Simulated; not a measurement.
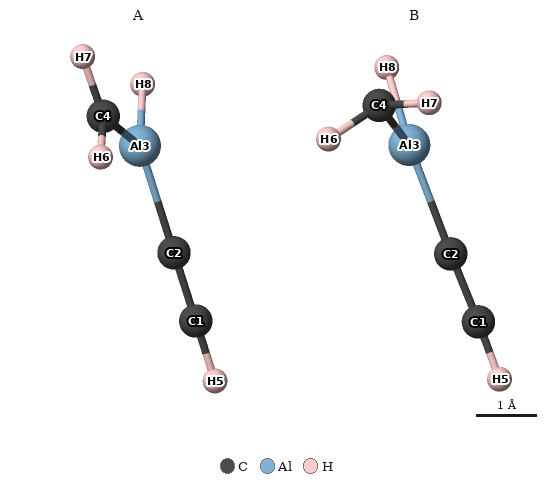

Two geometries of C3H4Al (multiplicity 2), drawn at one scale. One is the start of a relaxation, the other its converged end. A ball-and-stick model, seen from a free direction.

All numbers below come from UKS r2SCANh/def2-SVP. Set-up: collinear spin; force threshold 0.02 eV/Å; at most 50 steps.

Question: Which geometry has the lower energy?

Answer: Structure A is the relaxed one. The run was meant to prepare an end point of a later path (hydrogen shift) calculation, from a guessed geometry; whether the relaxed structure still is that end point isn't judged here. H7 moves most after the best rigid fit: 1.44 Å. Largest moves by element: H 1.44 Å, C 0.27 Å, Al 0.20 Å. Some distances before and after: C2–Al3 1.966 → 1.915 Å, C1–H5 1.029 → 1.075 Å, Al3–H8 1.540 → 1.580 Å, C4–H6 1.123 → 1.097 Å. Bond angles that change, for instance: C2–Al3–H8 148.6° → 119.5°, C4–Al3–H8 93.3° → 121.7°, Al3–C4–H7 112.4° → 124.3°. The energy falls by 27.0 kcal/mol in 15 geometry steps. The largest force component goes from 3.9 to 0.003 eV/Å. The forces were under the threshold at step 12 (counted from 0), but the run went on from there.

Time and hardware: the r2SCANh/def2-SVP relaxation behind this (8 atoms in its input) needed 39 s (wall time) on 2 threads of AMD EPYC 9R14 (Zen 4), with a peak memory of 0.26 GiB. Command: `dft run input.yaml --threads 2 --pin off --max-ram 3072MiB --backend cpu --events-out ev --progress --plain --runs-dir out`. The host was shared, and the program was a development build.
